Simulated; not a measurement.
## AlNH₅F₃: molecular dynamics (part 3 of 3)

Continued. System: AlNH₅F₃. Method: RKS r2SCAN-D4/def2-SVP. It belongs to a series of runs on one base structure; here: dynamics from the highest image of the converged band.

Geometry of the input (Å):
```
Al -0.5597  -0.6042  0.6715
H  1.2066  -0.9278  0.8884
F  -1.0272  -2.1420  0.2539
F  -0.9296  0.0609  2.1468
H  0.7143  0.8043  -0.8203
N  -0.6089  0.6254  -0.7273
H  1.4642  -0.3265  0.3420
F  1.7996  0.7107  -0.6262
H  -0.9906  0.2860  -1.6121
H  -1.0688  1.5132  -0.5167
```

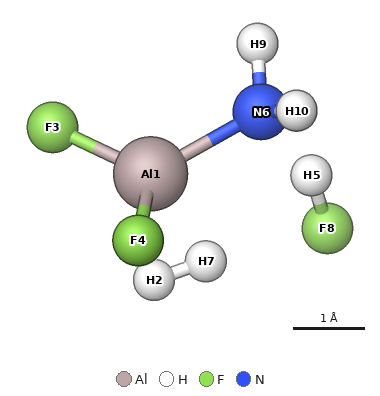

Fig. 1: The geometry at step 105 of the log (ball-and-stick view, seen at a tilt; atoms are numbered from 1 in the order of the input).

**Trajectory as extended XYZ, continued**
```
10
Properties=species:S:1:pos:R:3:forces:R:3 step=11 time_fs=5.5 energy=-16309.08069 temperature=47.2
Al   -0.5625   -0.5982    0.6640    0.3809  -0.5469   0.5129
H     1.2803   -0.9305    0.8962   -0.4057   0.0857  -0.1505
F    -1.0351   -2.1443    0.2661    0.0277   0.1450  -0.0080
F    -0.9414    0.0509    2.1492    0.0268  -0.0067  -0.1728
H     0.6888    0.7754   -0.8571    0.2869   0.3202   0.3170
N    -0.5880    0.6243   -0.7163   -0.2455  -0.3424  -0.6063
H     1.4762   -0.3378    0.3062    0.1278   0.0135   0.1418
F     1.8042    0.7202   -0.6378   -0.1784  -0.1236  -0.1537
H    -0.9591    0.2799   -1.6114   -0.0486   0.1602   0.2751
H    -1.0922    1.4696   -0.4571    0.0280   0.2949  -0.1555
10
Properties=species:S:1:pos:R:3:forces:R:3 step=21 time_fs=10.5 energy=-16309.09907 temperature=64.8
Al   -0.5619   -0.5974    0.6614    0.2358  -0.5531   0.5179
H     1.2585   -0.9203    0.8758   -0.1618   0.0136  -0.0677
F    -1.0419   -2.1447    0.2771    0.0529   0.1271  -0.0212
F    -0.9519    0.0417    2.1492    0.0704   0.0026  -0.1798
H     0.7272    0.8159   -0.8242    0.0698   0.0908   0.0647
N    -0.5731    0.6213   -0.7125   -0.4735   0.5274   0.2086
H     1.5119   -0.3406    0.3013   -0.1244   0.0044   0.1313
F     1.8067    0.7275   -0.6501    0.2807   0.0025  -0.0636
H    -0.9557    0.2942   -1.5912   -0.1781  -0.1014  -0.3681
H    -1.0924    1.4683   -0.4440    0.2282  -0.1141  -0.2221
10
Properties=species:S:1:pos:R:3:forces:R:3 step=32 time_fs=16.0 energy=-16309.07748 temperature=44.1
Al   -0.5592   -0.6017    0.6635   -0.1965  -0.1536   0.1797
H     1.1957   -0.9130    0.8431    0.2849  -0.1624   0.1615
F    -1.0486   -2.1434    0.2888    0.0617  -0.0367  -0.0566
F    -0.9623    0.0317    2.1469    0.1076   0.0329  -0.0435
H     0.7799    0.8811   -0.7757   -0.3253  -0.2525  -0.2927
N    -0.5662    0.6236   -0.7095   -0.5854  -0.0728  -0.5187
H     1.5193   -0.3379    0.3246   -0.2876   0.0476  -0.0464
F     1.8141    0.7357   -0.6644    0.8251   0.1293   0.1340
H    -0.9711    0.3044   -1.6052    0.3322   0.1001   0.3810
H    -1.0589    1.4777   -0.4739   -0.2166   0.3680   0.1016
10
Properties=species:S:1:pos:R:3:forces:R:3 step=42 time_fs=21.0 energy=-16309.10232 temperature=68.1
Al   -0.5582   -0.6073    0.6673   -0.2262   0.1207   0.0125
H     1.1961   -0.9399    0.8473    0.2197   0.0449   0.0297
F    -1.0539   -2.1427    0.2987    0.0341  -0.1771  -0.1237
F    -0.9704    0.0230    2.1441    0.0926   0.0936   0.0922
H     0.7673    0.8834   -0.7936    0.0424  -0.3057  -0.1743
N    -0.5700    0.6300   -0.7101   -0.2856   0.7819   0.5074
H     1.4637   -0.3254    0.3370   -0.0200  -0.0679  -0.0382
F     1.8301    0.7447   -0.6759    0.1323   0.0578   0.1964
H    -0.9401    0.3152   -1.5962   -0.1029  -0.1814  -0.4734
H    -1.0462    1.5194   -0.4952    0.1135  -0.3669  -0.0287
10
Properties=species:S:1:pos:R:3:forces:R:3 step=53 time_fs=26.5 energy=-16309.08423 temperature=50.6
Al   -0.5593   -0.6122    0.6716   -0.1889   0.3356  -0.2118
H     1.2462   -0.9602    0.8616   -0.1854   0.1234  -0.0412
F    -1.0592   -2.1445    0.3077    0.0622  -0.2382  -0.1619
F    -0.9779    0.0149    2.1424    0.0933   0.1377   0.2227
H     0.7654    0.8171   -0.8520    0.3561   0.1632   0.2111
N    -0.5795    0.6447   -0.7082    0.1436  -0.6914  -0.4680
H     1.4041   -0.3281    0.3411    0.3957  -0.1055   0.0239
F     1.8495    0.7552   -0.6859   -0.4911  -0.1357   0.0142
H    -0.9043    0.3094   -1.6268   -0.0376   0.1606   0.3696
H    -1.0330    1.5311   -0.5147   -0.1479   0.2504   0.0414
10
Properties=species:S:1:pos:R:3:forces:R:3 step=63 time_fs=31.5 energy=-16309.08491 temperature=51.2
Al   -0.5623   -0.6135    0.6734   -0.3905   0.5912  -0.5567
H     1.2569   -0.9558    0.8705   -0.1220  -0.0597   0.0707
F    -1.0631   -2.1491    0.3139    0.1560  -0.1849  -0.1311
F    -0.9835    0.0092    2.1437    0.1412   0.1257   0.2954
H     0.8379    0.7887   -0.8641   -0.1198   0.3917   0.1457
N    -0.5866    0.6510   -0.7098    0.1469  -0.3555   0.3662
H     1.4350   -0.3527    0.3477    0.2140  -0.0427   0.0486
F     1.8620    0.7632   -0.6947    0.1078  -0.1616  -0.0374
H    -0.8946    0.3223   -1.6198   -0.2631  -0.0586  -0.1951
H    -1.0353    1.5560   -0.5287    0.1295  -0.2457  -0.0062
10
Properties=species:S:1:pos:R:3:forces:R:3 step=74 time_fs=37.0 energy=-16309.10924 temperature=74.6
Al   -0.5696   -0.6091    0.6700   -0.4904   0.4380  -0.5315
H     1.2426   -0.9600    0.8935    0.1596  -0.0416   0.0229
F    -1.0650   -2.1566    0.3188    0.2425   0.0418  -0.0853
F    -0.9875    0.0048    2.1493    0.1941   0.0807   0.1849
H     0.8737    0.8513   -0.8419   -0.2831   0.0077   0.0111
N    -0.5915    0.6479   -0.7085    0.1035  -0.2983   0.1046
H     1.5191   -0.3957    0.3707   -0.2314  -0.0269   0.0601
F     1.8779    0.7698   -0.7046    0.3313  -0.0494   0.0489
H    -0.9346    0.3343   -1.6182   -0.0149  -0.0681   0.0302
H    -1.0244    1.5571   -0.5355   -0.0112  -0.0838   0.1541
10
Properties=species:S:1:pos:R:3:forces:R:3 step=84 time_fs=42.0 energy=-16309.09662 temperature=62.6
Al   -0.5807   -0.6012    0.6621   -0.4029  -0.0184  -0.0957
H     1.2588   -0.9797    0.9257    0.0838  -0.0739   0.0481
F    -1.0637   -2.1630    0.3221    0.2891   0.2797  -0.0569
F    -0.9885    0.0019    2.1568    0.2401   0.0234  -0.0570
H     0.8560    0.9095   -0.8176    0.6359  -0.4547  -0.0206
N    -0.5937    0.6392   -0.7057    0.1025  -0.0366  -0.0984
H     1.5493   -0.4360    0.4014   -0.2916   0.0964  -0.0447
F     1.8955    0.7753   -0.7130   -0.6999   0.1512   0.0451
H    -0.9767    0.3326   -1.6064    0.1634   0.0010   0.1386
H    -1.0204    1.5433   -0.5062   -0.1205   0.0318   0.1415
10
Properties=species:S:1:pos:R:3:forces:R:3 step=95 time_fs=47.5 energy=-16309.11908 temperature=84.3
Al   -0.5972   -0.5926    0.6524   -0.4873  -0.2413   0.2204
H     1.2986   -1.0155    0.9688   -0.1026  -0.0366   0.0185
F    -1.0579   -2.1661    0.3249    0.3201   0.3191  -0.0214
F    -0.9862   -0.0011    2.1642    0.2983  -0.0434  -0.2359
H     0.9483    0.8758   -0.8047   -0.8889   0.0378  -0.3027
N    -0.5946    0.6295   -0.7020   -0.0710   0.3585   0.6657
H     1.5065   -0.4657    0.4338   -0.0953  -0.0457   0.0809
F     1.9085    0.7830   -0.7215    1.0197  -0.0201   0.1450
H    -0.9919    0.3254   -1.5811   -0.1052  -0.0570  -0.4021
H    -1.0383    1.5214   -0.4434    0.1124  -0.2713  -0.1683
10
Properties=species:S:1:pos:R:3:forces:R:3 step=105 time_fs=52.5 energy=-16309.12593 temperature=90.9
Al   -0.6166   -0.5871    0.6457   -0.2778  -0.5407   0.6852
H     1.3099   -1.0588    1.0141   -0.2637   0.0470  -0.0556
F    -1.0486   -2.1648    0.3271    0.2234   0.1996  -0.0630
F    -0.9802   -0.0042    2.1679    0.2420  -0.0268  -0.3071
H     0.9212    0.8340   -0.8515    0.5948   0.0831   0.0530
N    -0.5963    0.6228   -0.6931   -0.0824  -0.3270  -0.6218
H     1.4435   -0.4961    0.4760    0.1428  -0.0252   0.0556
F     1.9273    0.7902   -0.7277   -0.6672  -0.0432  -0.0457
H    -1.0024    0.3233   -1.5930    0.1956   0.1980   0.3834
H    -1.0509    1.4839   -0.4117   -0.1075   0.4351  -0.0842
10
Properties=species:S:1:pos:R:3:forces:R:3 step=116 time_fs=58.0 energy=-16309.13987 temperature=104.2
Al   -0.6408   -0.5860    0.6449   -0.1822  -0.2380   0.5360
H     1.2560   -1.0977    1.0526   -0.1547  -0.0535   0.0412
F    -1.0351   -2.1609    0.3285    0.0904  -0.1780  -0.1114
F    -0.9701   -0.0080    2.1679    0.1436   0.0402  -0.0822
H     0.9861    0.8155   -0.8940   -0.3656   0.1691   0.0750
N    -0.6002    0.6151   -0.6886   -0.2175   0.6868   0.2460
H     1.4090   -0.5355    0.5363    0.1588   0.0721  -0.0514
F     1.9423    0.7973   -0.7349    0.3861  -0.1040   0.0246
H    -0.9939    0.3473   -1.5783   -0.1818  -0.1780  -0.4815
H    -1.0603    1.4969   -0.4149    0.3229  -0.2167  -0.1963
10
Properties=species:S:1:pos:R:3:forces:R:3 step=126 time_fs=63.0 energy=-16309.15271 temperature=116.6
Al   -0.6644   -0.5874    0.6492    0.0143   0.1129   0.1395
H     1.1722   -1.1303    1.0829    0.1461   0.1148  -0.1073
F    -1.0216   -2.1595    0.3283   -0.0452  -0.4821  -0.1706
F    -0.9591   -0.0108    2.1668    0.0076   0.1528   0.2536
H     0.9910    0.8357   -0.9103    0.1759   0.0021   0.2555
N    -0.6076    0.6148   -0.6869   -0.1856  -0.1403  -0.8322
H     1.4124   -0.5674    0.5913   -0.0395  -0.0730   0.0504
F     1.9587    0.8025   -0.7413   -0.2374  -0.0857  -0.0458
H    -0.9968    0.3502   -1.6043    0.1900   0.0285   0.3958
H    -1.0198    1.5112   -0.4517   -0.0262   0.3702   0.0610
10
Properties=species:S:1:pos:R:3:forces:R:3 step=137 time_fs=68.5 energy=-16309.15076 temperature=114.6
Al   -0.6903   -0.5878    0.6551    0.0994   0.4181  -0.4103
H     1.1126   -1.1547    1.1045    0.2399  -0.0802   0.0611
F    -1.0074   -2.1648    0.3257   -0.1029  -0.5149  -0.1710
F    -0.9468   -0.0117    2.1694   -0.0901   0.2325   0.5396
H     1.0107    0.8564   -0.8710   -0.0016  -0.1233   0.0703
N    -0.6187    0.6173   -0.6942    0.0253   0.2690   0.2180
H     1.4129   -0.6040    0.6494   -0.0596   0.0965  -0.1182
F     1.9752    0.8070   -0.7485   -0.0822  -0.0502   0.0762
H    -0.9801    0.3434   -1.6024   -0.0630  -0.0408  -0.2158
H    -0.9585    1.5634   -0.4921    0.0347  -0.2066  -0.0499
10
Properties=species:S:1:pos:R:3:forces:R:3 step=147 time_fs=73.5 energy=-16309.14541 temperature=109.4
Al   -0.7129   -0.5845    0.6571    0.1379   0.3043  -0.5428
H     1.1172   -1.1861    1.1303    0.1629  -0.0192   0.0097
F    -0.9957   -2.1760    0.3211   -0.0869  -0.1910  -0.1035
F    -0.9367   -0.0096    2.1784   -0.1130   0.1925   0.4716
H     1.0207    0.8476   -0.8118    0.0213  -0.1211  -0.1476
N    -0.6288    0.6218   -0.7001    0.0929  -0.2565   0.1404
H     1.3972   -0.6223    0.6804   -0.0171   0.0580  -0.0932
F     1.9893    0.8104   -0.7543   -0.1381  -0.0538   0.1772
H    -0.9676    0.3351   -1.6209    0.0781   0.1004   0.0733
H    -0.9004    1.5899   -0.5358   -0.1378  -0.0134   0.0150
10
Properties=species:S:1:pos:R:3:forces:R:3 step=158 time_fs=79.0 energy=-16309.13323 temperature=97.6
Al   -0.7363   -0.5782    0.6542    0.1568  -0.0468  -0.1997
H     1.1661   -1.2192    1.1559   -0.0010   0.1464  -0.1254
F    -0.9841   -2.1908    0.3145   -0.0510   0.3142   0.0043
F    -0.9273   -0.0046    2.1947   -0.0913   0.0269   0.0291
H     1.0333    0.8096   -0.7898    0.1084  -0.0065  -0.2058
N    -0.6377    0.6235   -0.7028    0.1009  -0.4594  -0.0588
H     1.3750   -0.6320    0.6936    0.0662  -0.0633   0.0136
F     2.0030    0.8130   -0.7579   -0.2580  -0.0935   0.1860
H    -0.9392    0.3437   -1.6419    0.1200   0.0494   0.2194
H    -0.8705    1.6035   -0.5779   -0.1509   0.1326   0.1372
10
Properties=species:S:1:pos:R:3:forces:R:3 step=168 time_fs=84.0 energy=-16309.11206 temperature=77.2
Al   -0.7561   -0.5727    0.6497    0.2002  -0.2942   0.2609
H     1.2083   -1.2295    1.1611   -0.1467   0.0132  -0.0243
F    -0.9744   -2.2004    0.3086   -0.0423   0.6373   0.0824
F    -0.9200    0.0003    2.2100   -0.0755  -0.1400  -0.4422
H     1.0512    0.7676   -0.8189    0.0117   0.1145  -0.0833
N    -0.6435    0.6202   -0.7032    0.1500   0.2063   0.3556
H     1.3744   -0.6404    0.6962    0.1551   0.0815  -0.0810
F     2.0130    0.8145   -0.7586   -0.1688  -0.1302   0.1096
H    -0.8983    0.3536   -1.6459   -0.0993  -0.1512  -0.2900
H    -0.8721    1.6139   -0.5887    0.0155  -0.3373   0.1123
10
Properties=species:S:1:pos:R:3:forces:R:3 step=179 time_fs=89.5 energy=-16309.09307 temperature=58.8
Al   -0.7756   -0.5696    0.6475    0.3591  -0.3698   0.5427
H     1.2202   -1.2241    1.1499   -0.1193   0.0216  -0.0304
F    -0.9643   -2.2019    0.3032   -0.0804   0.6780   0.1161
F    -0.9130    0.0038    2.2205   -0.0973  -0.2343  -0.7206
H     1.0689    0.7541   -0.8662   -0.0564   0.1331   0.0943
N    -0.6470    0.6155   -0.7011    0.1725  -0.6911  -0.5137
H     1.4100   -0.6403    0.6870    0.0724   0.0578  -0.0506
F     2.0218    0.8140   -0.7582   -0.0954  -0.1228   0.0173
H    -0.8658    0.3429   -1.6705   -0.0171   0.1368   0.4933
H    -0.8833    1.5881   -0.5686   -0.1381   0.3908   0.0516
10
Properties=species:S:1:pos:R:3:forces:R:3 step=189 time_fs=94.5 energy=-16309.08996 temperature=55.9
Al   -0.7900   -0.5702    0.6503    0.5566  -0.2224   0.4805
H     1.2040   -1.2058    1.1259    0.0192   0.1027  -0.0885
F    -0.9562   -2.1945    0.2998   -0.1486   0.4208   0.0970
F    -0.9081    0.0039    2.2208   -0.1446  -0.2017  -0.6412
H     1.0710    0.7739   -0.8914    0.2064   0.0724   0.2357
N    -0.6471    0.6059   -0.7021    0.1822   0.4626   0.5794
H     1.4585   -0.6335    0.6715   -0.0953  -0.0508   0.0353
F     2.0284    0.8119   -0.7572   -0.3746  -0.0947  -0.0695
H    -0.8576    0.3436   -1.6515   -0.2737  -0.0968  -0.4801
H    -0.9102    1.5875   -0.5442    0.0724  -0.3923  -0.1487
10
Properties=species:S:1:pos:R:3:forces:R:3 step=200 time_fs=100.0 energy=-16309.09717 temperature=62.7
Al   -0.8001   -0.5730    0.6579    0.6964   0.0709   0.0371
H     1.1853   -1.1747    1.0890    0.0518  -0.0799   0.0648
F    -0.9496   -2.1806    0.2974   -0.2214  -0.0653   0.0367
F    -0.9048    0.0013    2.2123   -0.1927  -0.0528  -0.1957
H     1.0851    0.8090   -0.8640   -0.3702  -0.0310   0.0742
N    -0.6438    0.5975   -0.6997   -0.0029  -0.2064  -0.3973
H     1.4923   -0.6232    0.6510   -0.1223   0.0827  -0.0696
F     2.0325    0.8086   -0.7568    0.2046  -0.0211   0.0266
H    -0.8980    0.3403   -1.6625    0.0342   0.0264   0.4099
H    -0.9397    1.5547   -0.5436   -0.0775   0.2767   0.0133
```

**Key numbers**

```tsv
quantity	value
outcome	finished
mean temperature over the second half	82 K
trajectory	200 steps, 100 fs
ensemble	nve
temperature in the input	100.0 K
time step	0.5 fs
potential energy (last step)	−16309.0972 eV
mean-field energy (last step)	−16309.0590 eV
largest force (length of the vector) (last step)	0.701 eV/Å
wall time	4.3 min (CPU time 8.4 min)
peak memory	0.17 GiB
```

**Notes**

So short a trajectory is not equilibrated.

Hardware: 2 threads of Intel Xeon 6975P-C (Granite Rapids). The host was shared with other jobs. The program was a development build.
